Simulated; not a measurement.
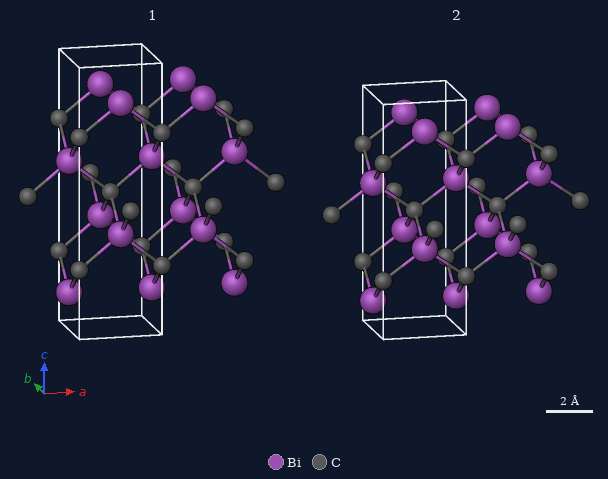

Two geometries of solid Bi4C3 (a generated structure, set up in P-4m2) (coarse preliminary run), drawn at one scale. One is the start of a relaxation, the other its converged end. Style: ball-and-stick. Shown: the cell of the calculation, repeated 2 × 1 × 1 with one cell outlined, slightly off an axis.

Computed with an electronic-structure code, DFT PBE, scalar-relativistic, plane waves, PAW. Settings: plane-wave cutoff 420 eV; k-point mesh 6 × 6 × 2; occupations gaussian; smearing width 0.1 eV; no spin polarisation; cell and atoms relaxed; force threshold 0.04 eV/Å; at most 70 steps.

### Which of the two is the end point?

Structure 1 is the relaxed one. The largest moves relative to the cell, 0.17 Å, are those of Bi atoms. By element the largest moves are Bi 0.17 Å, C 0.07 Å. The volume changes by +15.0 %, with a = b 3.722 → 3.712 Å (−0.3 %), c 10.529 → 12.178 Å (+15.7 %). Some distances before and after: Bi–C 2.280 → 2.380 Å, Bi–C 2.280 → 2.342 Å. Bond angles that change, for instance: C–Bi–C 109.5° → 102.5°, Bi–C–Bi 109.5° → 102.5°, C–Bi–C 109.5° → 102.8°. The space group stays P-4m2 (No. 115). The energy falls by 92.3 meV per atom in 6 accepted moves (8 points after the start). The largest force component goes from 0.88 to 0.028 eV/Å. The pressure goes from 9.83 to −0.05 GPa. The SCF was repeated twice at an unchanged geometry on a basis and grid sized afresh for the cell, which shifted the energy by 6.4 meV per atom at most.

Limits of the set-up: layers or molecules are held without a dispersion correction, so their spacing is unreliable.

The PBE cell relaxation behind this (7 atoms in its input) needed 3.6 min of wall time on one thread of Arm Neoverse N1, with a peak memory of 0.41 GiB. Launch command: `dft run input.yaml --threads 1 --pin off --max-ram 2560MiB --backend cpu --events-out ev --progress --plain --runs-dir out`. The host was shared, so the time is rough. The program was a development build.
